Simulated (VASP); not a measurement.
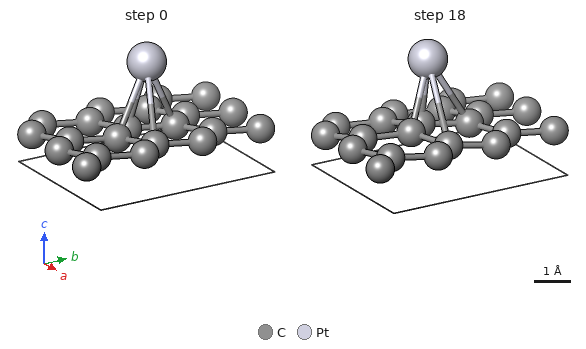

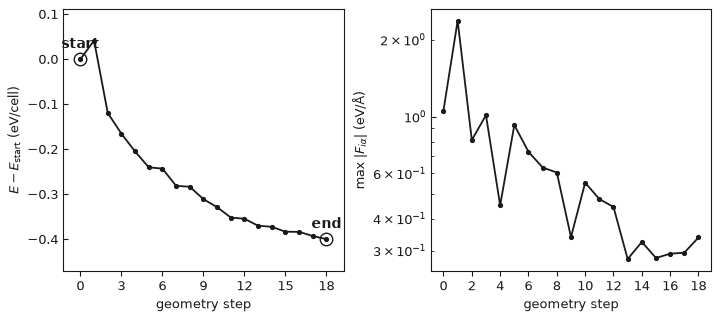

First and last geometry of a relaxation of a slab of composition PtC18, with the history of the run. Style: ball-and-stick. Shown: the cell of the calculation, outlined in the plane, without the vacuum (origin shifted), slightly off an axis.

The run lets the atoms move in a fixed cell.

All numbers below come from Kohn-Sham DFT of a periodic cell, PBEsol, VASP PAW PBE potentials, recommended in VASP 6.6.1.

Input
```
  ALGO = Fast
  EDIFF = 1E-6
  EDIFFG = -0.03
  ENCUT = 520
  GGA = PS
  IBRION = 2
  ISIF = 2
  ISMEAR = 0
  LASPH = T
  LCHARG = F
  LREAL = Auto
  LWAVE = F
  NELM = 100
  NSW = 80
  PREC = Accurate
  SIGMA = 0.05
```

Command:
```bash
cat potpaw_PBE.64/C/POTCAR potpaw_PBE.64/Pt/POTCAR > POTCAR
mpirun -np 1 vasp_std > vasp.out
```

Question: What do the curves and the structures tell?

Answer: The run was cut off at its time limit before the relaxation converged, so the last structure is only a point on the way. Over 18 geometry steps the energy falls by 0.400 eV per cell of the calculation. Largest force component: 1.1 eV/Å at the start, 0.34 eV/Å at the end. The atom that moves furthest relative to the structure's centre is the Pt atom (0.36 Å at 81° to the normal (+c side)). By element the largest moves are Pt 0.36 Å, C 0.16 Å. The lattice vectors keep their values. Some distances before and after: C–Pt 2.714 → 2.921 Å, C–Pt 2.174 → 2.010 Å, C–Pt 2.350 → 2.214 Å, C–Pt 2.403 → 2.498 Å. Bond angles that change, for instance: C–C–Pt 88.4° → 104.3°, C–C–Pt 88.4° → 100.0°, C–C–Pt 80.9° → 91.2°. At step 1 the optimiser overshot: the energy rose above the start, and later steps came back.

| step | E − E(0), meV/atom | largest force component, eV/Å |
| --- | --- | --- |
| 0 | 0.00 | 1.0566 |
| 1 | 2.18 | 2.3725 |
| 2 | -6.29 | 0.8106 |
| 3 | -8.71 | 1.0139 |
| 4 | -10.79 | 0.4504 |
| 5 | -12.65 | 0.9277 |
| 6 | -12.80 | 0.7292 |
| 7 | -14.81 | 0.6331 |
| 8 | -14.92 | 0.6052 |
| 9 | -16.37 | 0.3384 |
| 10 | -17.30 | 0.5524 |
| 11 | -18.52 | 0.4766 |
| 12 | -18.66 | 0.4440 |
| 13 | -19.47 | 0.2778 |
| 14 | -19.60 | 0.3241 |
| 15 | -20.17 | 0.2805 |
| 16 | -20.19 | 0.2916 |
| 17 | -20.67 | 0.2942 |
| 18 | -21.05 | 0.3375 |

The PBEsol relaxation behind this (19 atoms in its input) was stopped at its time limit after 62 min of wall time on one MPI rank of Intel Xeon Platinum 8375C (Ice Lake). The host was shared, so the time is rough.
